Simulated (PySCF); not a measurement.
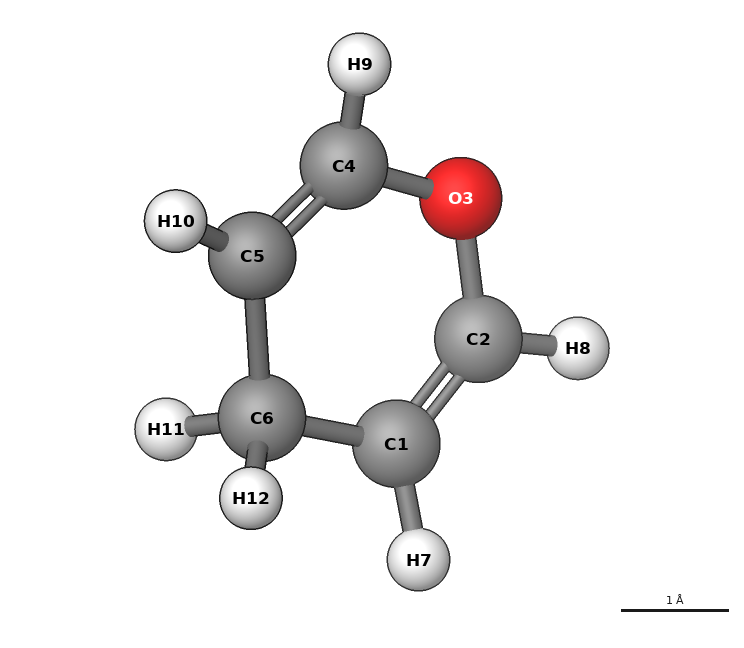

The view is orthographic, and the bar gives the scale. Geometry: a frame of a GFN2-xTB molecular-dynamics simulation, not a minimum.

Reconstruct the coordinates (Å) as seen: x to the right, y up, z towards the viewer, origin at the mean of the atomic positions.

```xyz
12
C5H6O
C    0.48  -1.08  -0.48
C    1.25  -0.10  -0.76
O    1.09   1.22  -0.50
C   -0.01   1.53   0.20
C   -0.88   0.68   0.72
C   -0.78  -0.84   0.21
H    0.69  -2.18  -0.48
H    2.19  -0.19  -1.32
H    0.13   2.48   0.55
H   -1.60   1.01   1.35
H   -1.68  -0.95  -0.44
H   -0.89  -1.60   0.97
```

Run time: the PBE0/pcSseg-1 NMR shielding run behind this (12 atoms in its input) took 26 s of wall time on one thread (processor not recorded).
